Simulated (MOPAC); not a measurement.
## Run report: C2H6FGaS, geometry relaxation (part 1 of 3)

The run: geometry relaxation of C2H6FGaS. Method and program: PM6-D3H4X, closed shell, dispersion D3H4X (MOPAC 23.2.5).

The run did not end well. The geometry: force field.

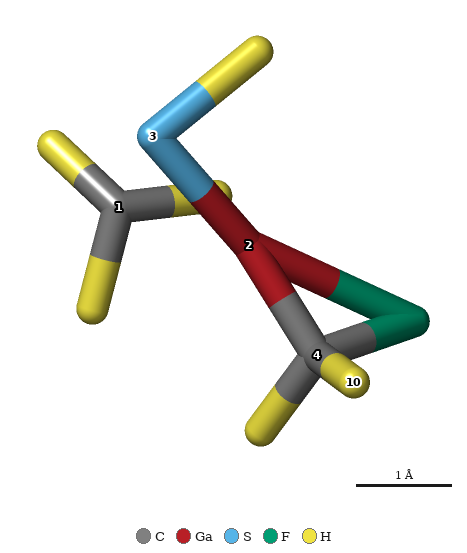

Fig. 1: The starting structure (stick view, seen at a tilt; atoms are numbered from 1 in the order of the input). Sticks mark near contacts.

What the run reported

```tsv
quantity	value
outcome	not converged
basis functions	31
hardware	1 thread of Arm Neoverse N1, 16 GiB of memory available, shared host
wall time	2.2 s
peak memory	0.12 GiB
```

Diagnosis

The run did not converge. Its last values are not results.

Input file (input.mop)
```
PM6-D3H4X CYCLES=300 BFGS GNORM=0.01 SINGLET AUX(PRECISION=6) T=10M THREADS=1
optimise of C2H6FGaS

C     -1.434800 +1    -1.004200 +1     0.238500 +1
Ga     0.798800 +1     0.140300 +1     0.199300 +1
S      1.123100 +1    -0.972500 +1     1.353400 +1
C      1.129200 +1     0.894200 +1    -0.888200 +1
F      0.297300 +1     1.989700 +1    -0.599800 +1
H     -1.467900 +1    -1.215500 +1    -0.850000 +1
H     -1.865400 +1     0.067600 +1     0.347100 +1
H     -2.082900 +1    -1.660500 +1     0.774400 +1
H      0.810200 +1     0.110800 +1     2.256900 +1
H      2.110200 +1     1.190500 +1    -1.030300 +1
H      0.647500 +1     0.402600 +1    -1.780600 +1
```

Run as:
```bash
mopac input.mop
```

What the program printed
```
MOPAC v23.2.5
PM6-D3H4X CALCULATION RESULTS

 *  PM6-D3H4   - CORRECT DISPERSION AND HYDROGEN BOND TERMS USING THE D3H4 METHOD
 *  SINGLET    - SPIN STATE DEFINED AS A SINGLET
 *  BFGS       - USE THE BFGS GEOMETRY OPTIMIZER
 *  THREADS=1  - MULTI-THREADING NOT USED
 *  CYCLES=    - DO A MAXIMUM OF 300 STEPS
 *  GNORM      - EXIT WHEN GRADIENT NORM DROPS BELOW 0.010
 *  AUX        - OUTPUT AUXILIARY INFORMATION
PM6-D3H4X CYCLES=300 BFGS GNORM=0.01 SINGLET AUX(PRECISION=6) T=10M THREADS=1
 optimise of C2H6FGaS

   ATOM   CHEMICAL          X               Y               Z
  NUMBER   SYMBOL      (ANGSTROMS)     (ANGSTROMS)     (ANGSTROMS)

     1       C         -1.43480000  *  -1.00420000  *   0.23850000  *
     2      Ga          0.79880000  *   0.14030000  *   0.19930000  *
     3       S          1.12310000  *  -0.97250000  *   1.35340000  *
     4       C          1.12920000  *   0.89420000  *  -0.88820000  *
     5       F          0.29730000  *   1.98970000  *  -0.59980000  *
     6       H         -1.46790000  *  -1.21550000  *  -0.85000000  *
     7       H         -1.86540000  *   0.06760000  *   0.34710000  *
     8       H         -2.08290000  *  -1.66050000  *   0.77440000  *
     9       H          0.81020000  *   0.11080000  *   2.25690000  *
    10       H          2.11020000  *   1.19050000  *  -1.03030000  *
    11       H          0.64750000  *   0.40260000  *  -1.78060000  *

          CARTESIAN COORDINATES

    NO.       ATOM           X           Y           Z

     1         C         -1.4348     -1.0042      0.2385
     2        Ga          0.7988      0.1403      0.1993
     3         S          1.1231     -0.9725      1.3534
     4         C          1.1292      0.8942     -0.8882
     5         F          0.2973      1.9897     -0.5998
     6         H         -1.4679     -1.2155     -0.8500
     7         H         -1.8654      0.0676      0.3471
     8         H         -2.0829     -1.6605      0.7744
     9         H          0.8102      0.1108      2.2569
    10         H          2.1102      1.1905     -1.0303
    11         H          0.6475      0.4026     -1.7806

           Empirical Formula: C2 H6 Ga S F  =    11 atoms

      MOLECULAR POINT GROUP   :   C1

 SINGLET STATE CALCULATION

      RHF CALCULATION, NO. OF DOUBLY OCCUPIED LEVELS = 15

          Geometry optimization using BFGS
 CYCLE:     1 TIME:   0.012 TIME LEFT: 10.00M  GRAD.:   532.824 HEAT:  116.8035
 CYCLE:     2 TIME:   0.004 TIME LEFT: 10.00M  GRAD.:   216.466 HEAT:  8.828239
 CYCLE:     3 TIME:   0.008 TIME LEFT: 10.00M  GRAD.:   137.109 HEAT: -21.56614
 CYCLE:     4 TIME:   0.004 TIME LEFT: 10.00M  GRAD.:   129.564 HEAT: -37.72928
 CYCLE:     5 TIME:   0.004 TIME LEFT: 10.00M  GRAD.:    74.585 HEAT: -46.94474
 CYCLE:     6 TIME:   0.008 TIME LEFT: 10.00M  GRAD.:    85.749 HEAT: -48.06057
 CYCLE:     7 TIME:   0.004 TIME LEFT: 10.00M  GRAD.:    38.651 HEAT: -51.88996
 CYCLE:     8 TIME:   0.008 TIME LEFT: 10.00M  GRAD.:    26.457 HEAT: -53.21786
 CYCLE:     9 TIME:   0.004 TIME LEFT: 10.00M  GRAD.:    18.105 HEAT: -54.33811
 CYCLE:    10 TIME:   0.004 TIME LEFT: 10.00M  GRAD.:    17.210 HEAT: -54.74286
[... 241 lines of further cycles ...]
 CYCLE:   252 TIME:   0.004 TIME LEFT:  9.97M  GRAD.:     2.433 HEAT: -58.95625
 CYCLE:   253 TIME:   0.012 TIME LEFT:  9.97M  GRAD.:     2.433 HEAT: -58.95625
 CYCLE:   254 TIME:   0.004 TIME LEFT:  9.97M  GRAD.:     2.432 HEAT: -58.95625
 CYCLE:   255 TIME:   0.008 TIME LEFT:  9.97M  GRAD.:     2.432 HEAT: -58.95625
 CYCLE:   256 TIME:   0.008 TIME LEFT:  9.97M  GRAD.:     2.431 HEAT: -58.95625
 CYCLE:   257 TIME:   0.008 TIME LEFT:  9.97M  GRAD.:     2.430 HEAT: -58.95625
 CYCLE:   258 TIME:   0.008 TIME LEFT:  9.97M  GRAD.:     2.430 HEAT: -58.95625
 CYCLE:   259 TIME:   0.008 TIME LEFT:  9.97M  GRAD.:     2.430 HEAT: -58.95625
 CYCLE:   260 TIME:   0.008 TIME LEFT:  9.97M  GRAD.:     2.430 HEAT: -58.95625
 CYCLE:   261 TIME:   0.008 TIME LEFT:  9.97M  GRAD.:     2.430 HEAT: -58.95625

                    NO POINT LOWER IN ENERGY THAN THE STARTING POINT
                    COULD BE FOUND IN THE LINE MINIMIZATION
 CYCLE:   262 TIME:   0.012 TIME LEFT:  9.97M  GRAD.:     2.429 HEAT: -58.95625
 CYCLE:   263 TIME:   0.016 TIME LEFT:  9.97M  GRAD.:     2.374 HEAT: -58.95708
 CYCLE:   264 TIME:   0.004 TIME LEFT:  9.97M  GRAD.:     2.328 HEAT: -58.95777
 CYCLE:   265 TIME:   0.004 TIME LEFT:  9.97M  GRAD.:     2.300 HEAT: -58.95867
 CYCLE:   266 TIME:   0.008 TIME LEFT:  9.97M  GRAD.:     2.273 HEAT: -58.96003
 CYCLE:   267 TIME:   0.004 TIME LEFT:  9.97M  GRAD.:     2.234 HEAT: -58.96203
 CYCLE:   268 TIME:   0.008 TIME LEFT:  9.97M  GRAD.:     5.570 HEAT: -59.01332
 CYCLE:   269 TIME:   0.012 TIME LEFT:  9.97M  GRAD.:     2.966 HEAT: -59.02726
 CYCLE:   270 TIME:   0.004 TIME LEFT:  9.97M  GRAD.:     2.061 HEAT: -59.03045
 CYCLE:   271 TIME:   0.004 TIME LEFT:  9.97M  GRAD.:     1.466 HEAT: -59.03365
 CYCLE:   272 TIME:   0.004 TIME LEFT:  9.97M  GRAD.:     1.191 HEAT: -59.03556
 CYCLE:   273 TIME:   0.004 TIME LEFT:  9.97M  GRAD.:     0.841 HEAT: -59.03671
 CYCLE:   274 TIME:   0.004 TIME LEFT:  9.97M  GRAD.:     0.670 HEAT: -59.03704
 CYCLE:   275 TIME:   0.008 TIME LEFT:  9.97M  GRAD.:     0.383 HEAT: -59.03726
 CYCLE:   276 TIME:   0.004 TIME LEFT:  9.97M  GRAD.:     0.354 HEAT: -59.03750
 CYCLE:   277 TIME:   0.008 TIME LEFT:  9.97M  GRAD.:     0.558 HEAT: -59.03808
 CYCLE:   278 TIME:   0.004 TIME LEFT:  9.97M  GRAD.:     0.712 HEAT: -59.03859
 CYCLE:   279 TIME:   0.004 TIME LEFT:  9.97M  GRAD.:     0.480 HEAT: -59.03901
 CYCLE:   280 TIME:   0.008 TIME LEFT:  9.97M  GRAD.:     0.519 HEAT: -59.03948
 CYCLE:   281 TIME:   0.004 TIME LEFT:  9.97M  GRAD.:     0.400 HEAT: -59.03968
 CYCLE:   282 TIME:   0.004 TIME LEFT:  9.97M  GRAD.:     0.302 HEAT: -59.03991
 CYCLE:   283 TIME:   0.004 TIME LEFT:  9.97M  GRAD.:     0.247 HEAT: -59.04016
 CYCLE:   284 TIME:   0.008 TIME LEFT:  9.97M  GRAD.:     0.235 HEAT: -59.04036
 CYCLE:   285 TIME:   0.008 TIME LEFT:  9.97M  GRAD.:     0.141 HEAT: -59.04045
 CYCLE:   286 TIME:   0.004 TIME LEFT:  9.97M  GRAD.:     0.146 HEAT: -59.04054
 CYCLE:   287 TIME:   0.008 TIME LEFT:  9.97M  GRAD.:     0.163 HEAT: -59.04060
 CYCLE:   288 TIME:   0.004 TIME LEFT:  9.97M  GRAD.:     0.146 HEAT: -59.04064
 CYCLE:   289 TIME:   0.004 TIME LEFT:  9.97M  GRAD.:     0.155 HEAT: -59.04068
 CYCLE:   290 TIME:   0.004 TIME LEFT:  9.97M  GRAD.:     0.192 HEAT: -59.04074
 CYCLE:   291 TIME:   0.004 TIME LEFT:  9.97M  GRAD.:     0.252 HEAT: -59.04083
 CYCLE:   292 TIME:   0.008 TIME LEFT:  9.97M  GRAD.:     0.337 HEAT: -59.04098
 CYCLE:   293 TIME:   0.004 TIME LEFT:  9.97M  GRAD.:     0.417 HEAT: -59.04117
 CYCLE:   294 TIME:   0.004 TIME LEFT:  9.97M  GRAD.:     0.485 HEAT: -59.04140
 CYCLE:   295 TIME:   0.008 TIME LEFT:  9.97M  GRAD.:     0.348 HEAT: -59.04172
 CYCLE:   296 TIME:   0.004 TIME LEFT:  9.97M  GRAD.:     0.232 HEAT: -59.04187
 CYCLE:   297 TIME:   0.008 TIME LEFT:  9.97M  GRAD.:     0.393 HEAT: -59.04210
 CYCLE:   298 TIME:   0.008 TIME LEFT:  9.97M  GRAD.:     0.376 HEAT: -59.04210
 CYCLE:   299 TIME:   0.012 TIME LEFT:  9.97M  GRAD.:     0.371 HEAT: -59.04211
 CYCLE:   300 TIME:   0.004 TIME LEFT:  9.97M  GRAD.:     0.358 HEAT: -59.04211
                    THERE IS NOT ENOUGH TIME FOR ANOTHER CYCLE
                              NOW GOING TO FINAL

          - - - - - - - TIME UP - - - - - - -

           - THE CALCULATION IS BEING DUMPED TO DISK
             RESTART IT USING THE KEYWORD "RESTART"

          CURRENT VALUE OF HEAT OF FORMATION =  -59.042111
 PM6-D3H4X CYCLES=300 BFGS GNORM=0.01 SINGLET AUX(PRECISION=6) T=10M THREADS=1
 optimise of C2H6FGaS

  C    -1.41987623 +1  -0.61176191 +1   0.26124495 +1
 Ga     0.47031916 +1  -0.14255493 +1   0.20257981 +1
  S     1.94765013 +1  -1.05963703 +1   1.59222284 +1
  C     1.22958303 +1   1.14670627 +1  -1.05328989 +1
  F     0.16006500 +1   1.59179910 +1  -1.78093316 +1
  H    -1.72194723 +1  -1.02751815 +1  -0.73412709 +1
  H    -2.01889918 +1   0.31510288 +1   0.45314323 +1
  H    -1.64345409 +1  -1.36205299 +1   1.05375893 +1
  H     1.17994488 +1  -1.89187858 +1   2.33585032 +1
  H     1.67989002 +1   2.03869763 +1  -0.54903609 +1
  H     1.95004237 +1   0.68447339 +1  -1.77456974 +1

 *                    *
 * JOB ENDED NORMALLY *
 *                    *

 TOTAL JOB TIME:             1.95 SECONDS

 == MOPAC DONE ==
```

Trajectory as extended XYZ (Å, eV, eV/Å), 44 of the 300 frames kept, from step=0 to step=299
```
11
Properties=species:S:1:pos:R:3:forces:R:3 step=0 energy=5.06508
C    -1.4415   -0.9331    0.1985    1.2760   1.1255  -0.6776
Ga    0.6888    0.1226    0.2259  -11.1972  -6.7636   6.4678
S     1.4922   -1.0825    1.4634    3.6630  -4.3860   8.6488
C     1.1795    0.9869   -0.9733    2.8838   7.7407 -11.1844
F     0.2868    2.0249   -0.6481    0.3102   1.4615  -0.9273
H    -1.4430   -1.3255   -0.8378    0.0487   0.2868   0.2909
H    -1.8587    0.0379    0.3681   -0.8774   0.4732  -0.2012
H    -2.0134   -1.6909    0.8280    1.6913   0.5946   0.0435
H     0.8270    0.0008    2.3669    1.1208  -1.9988  -0.5724
H     2.2202    1.3005   -1.1403    0.4009   0.8008  -0.6347
H     0.6388    0.3990   -1.8380    0.6797   0.6654  -1.2534
11
Properties=species:S:1:pos:R:3:forces:R:3 step=7 energy=-2.30775
C    -1.3352   -0.7543    0.1541    0.1368   0.3649  -0.1500
Ga    0.4841   -0.0474    0.3039    0.1219  -0.1731  -0.4398
S     1.8725   -1.1740    1.6287    0.3853   0.1799   0.0463
C     1.1853    1.1285   -1.1204   -0.3575  -0.3279   0.2890
F     0.3725    2.2162   -0.9694   -0.0061   0.2137  -0.1135
H    -1.4232   -1.2133   -0.8658   -0.0022  -0.0099   0.0066
H    -2.0933    0.0601    0.2342   -0.0324   0.0304   0.0593
H    -1.5244   -1.5270    0.9172   -0.1241  -0.1748   0.2236
H     1.1841   -1.2476    2.7851   -0.1715  -0.1206   0.1194
H     2.2403    1.4872   -1.1174   -0.1052  -0.1325   0.2115
H     0.9065    0.6240   -2.0795    0.1550   0.1497  -0.2523
11
Properties=species:S:1:pos:R:3:forces:R:3 step=14 energy=-2.47199
C    -1.3557   -0.7276    0.2080   -0.1195   0.0480   0.1739
Ga    0.4937   -0.1177    0.2711   -0.0093   0.0359  -0.6066
S     1.9245   -1.1141    1.6357    0.1307   0.1006   0.1261
C     1.1735    1.1228   -1.1042    0.0128  -0.0759   0.1493
F     0.3696    2.2246   -0.9930   -0.0506  -0.0868  -0.0213
H    -1.5774   -1.1309   -0.8096    0.0405   0.0238  -0.0908
H    -2.0277    0.1422    0.4049   -0.0940   0.0798  -0.0157
H    -1.5822   -1.5235    0.9542    0.0730  -0.0088   0.0504
H     1.0687   -1.6776    2.5183    0.0116  -0.1239   0.0667
H     2.2197    1.4793   -0.9448   -0.0057  -0.0528   0.0144
H     1.0342    0.7049   -2.1392    0.0106   0.0600   0.1536
11
Properties=species:S:1:pos:R:3:forces:R:3 step=21 energy=-2.51909
C    -1.3984   -0.6816    0.2636   -0.0215   0.0017   0.0344
Ga    0.4820   -0.1683    0.2108   -0.0531  -0.0729   0.0473
S     1.9179   -1.0695    1.6529    0.0708   0.0619  -0.0907
C     1.1927    1.1184   -1.0789    0.0151   0.0217   0.0165
F     0.3369    2.1810   -0.9724   -0.0240   0.0022  -0.0129
H    -1.7182   -1.0229   -0.7511   -0.0002  -0.0188  -0.0333
H    -2.0138    0.2112    0.5437    0.0094   0.0347   0.0098
H    -1.5916   -1.4951    1.0013    0.0123   0.0054  -0.0126
H     1.1440   -1.9634    2.3071   -0.0486  -0.0446   0.0605
H     2.2175    1.4979   -0.8528    0.0130   0.0113   0.0222
H     1.1198    0.7388   -2.1281    0.0268  -0.0025  -0.0412
11
Properties=species:S:1:pos:R:3:forces:R:3 step=28 energy=-2.52868
C    -1.4231   -0.6517    0.2813   -0.0297   0.0127   0.0226
Ga    0.4695   -0.1945    0.1968   -0.0186   0.0591   0.0402
S     1.9473   -1.0505    1.6230   -0.0217  -0.0540   0.0224
C     1.2087    1.1158   -1.0560    0.0168  -0.0187  -0.0073
F     0.2837    2.1246   -1.0432   -0.0044  -0.0208  -0.0191
H    -1.7832   -0.9447   -0.7361    0.0036   0.0042  -0.0104
H    -1.9967    0.2541    0.6138    0.0331  -0.0137  -0.0168
H    -1.6248   -1.4851    0.9929    0.0155  -0.0068   0.0004
H     1.1856   -1.8533    2.4074    0.0217   0.0229  -0.0447
H     2.1838    1.5577   -0.7327   -0.0282   0.0140  -0.0062
H     1.2654    0.7302   -2.1052    0.0118   0.0012   0.0190
11
Properties=species:S:1:pos:R:3:forces:R:3 step=35 energy=-2.53416
C    -1.4207   -0.6385    0.2832   -0.0803  -0.0327   0.0452
Ga    0.4662   -0.1829    0.2026    0.0563   0.0115   0.0280
S     1.9515   -1.0572    1.6078    0.0457  -0.0061  -0.0025
C     1.2126    1.1149   -1.0512    0.0543   0.0111  -0.0282
F     0.2488    2.0806   -1.1400   -0.0682   0.0289  -0.0154
H    -1.7851   -0.9197   -0.7355   -0.0001  -0.0092  -0.0322
H    -1.9896    0.2650    0.6237   -0.0199   0.0103   0.0161
H    -1.6163   -1.4810    0.9865   -0.0197   0.0036  -0.0010
H     1.1938   -1.8494    2.4006   -0.0287  -0.0336   0.0090
H     2.1425    1.6106   -0.6814    0.0282   0.0485  -0.0097
H     1.3538    0.6988   -2.0795    0.0322  -0.0324  -0.0093
11
Properties=species:S:1:pos:R:3:forces:R:3 step=42 energy=-2.53579
C    -1.4187   -0.6455    0.2816   -0.0086   0.0186   0.0054
Ga    0.4694   -0.1720    0.2100    0.0155   0.0025   0.0134
S     1.9477   -1.0658    1.6128   -0.0292  -0.0442   0.0158
C     1.2117    1.1182   -1.0587    0.0199   0.0190   0.0287
F     0.2472    2.0853   -1.1474   -0.0013  -0.0443  -0.0384
H    -1.7679   -0.9371   -0.7412    0.0030   0.0052   0.0131
H    -1.9991    0.2554    0.6121   -0.0047  -0.0153  -0.0032
H    -1.6131   -1.4847    0.9883   -0.0101   0.0019  -0.0005
H     1.1818   -1.8987    2.3606    0.0281   0.0262  -0.0241
H     2.1470    1.6214   -0.7102   -0.0072   0.0078   0.0065
H     1.3454    0.6780   -2.0786   -0.0053   0.0227  -0.0167
11
Properties=species:S:1:pos:R:3:forces:R:3 step=49 energy=-2.54676
C    -1.4271   -0.6297    0.2796   -0.0490  -0.0196  -0.0044
Ga    0.4570   -0.1418    0.2255    0.0277   0.0349  -0.0909
S     1.9544   -1.0637    1.5854    0.0274  -0.0111   0.0280
C     1.2336    1.1202   -1.0520   -0.0623   0.0360   0.0147
F     0.1972    1.9397   -1.4071   -0.0302  -0.0211   0.0001
H    -1.7624   -0.8823   -0.7586   -0.0060  -0.0068  -0.0077
H    -2.0356    0.2381    0.6410    0.0391   0.0342   0.0111
H    -1.6141   -1.5023    0.9473    0.0085  -0.0022   0.0045
H     1.1966   -1.8909    2.3421   -0.0094  -0.0292   0.0278
H     2.0283    1.7735   -0.6167    0.0232   0.0104   0.0131
H     1.5868    0.6175   -1.9871    0.0310  -0.0253   0.0037
```
